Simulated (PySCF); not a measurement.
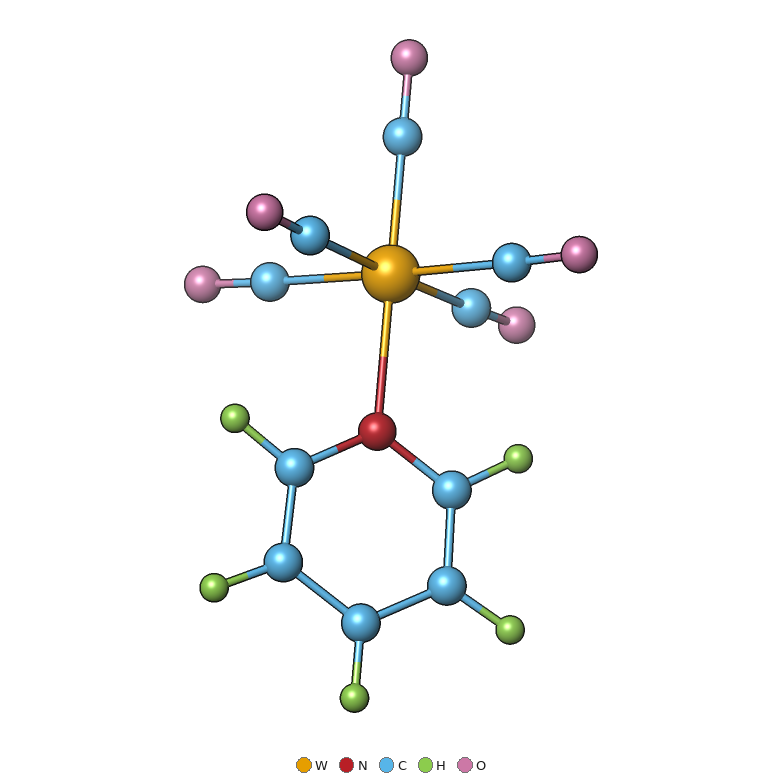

Charge 0, singlet. The computed structure is the end point of a PBE0-D3(BJ)/def2-SVP optimisation. No frequency run is at hand to confirm it as a minimum. Method: CAM-B3LYP/def2-SVPD, gas phase, core potentials on W (PySCF 2.14.0). Excitations: vertical, linear response.

Predict the main results.

The species is C₁₀H₅NO₅W (`[O+]#[C-]->[W](<-[C-]#[O+])(<-[C-]#[O+])(<-[C-]#[O+])(<-[C-]#[O+])<-[n]1ccccc1`).
- dipole moment: 8.26 D
- HOMO energy (Kohn–Sham orbital): −7.08 eV
- LUMO energy (Kohn–Sham orbital): −1.15 eV
- HOMO–LUMO gap: 5.92 eV
- mean static polarisability: 196.8 bohr³
- lowest vertical singlet excitation: 3.05 eV
- its oscillator strength: 0.015
- brightest of the 10 lowest singlets: 3.64 eV
- its oscillator strength: 0.08

Timing: the TDDFT CAM-B3LYP/def2-SVPD run behind this (22 atoms in its input) took 2.9 min (wall time) on 2 threads of Intel Xeon 6975P-C, with a peak memory of 4.1 GiB. The host was shared, so the time is rough.
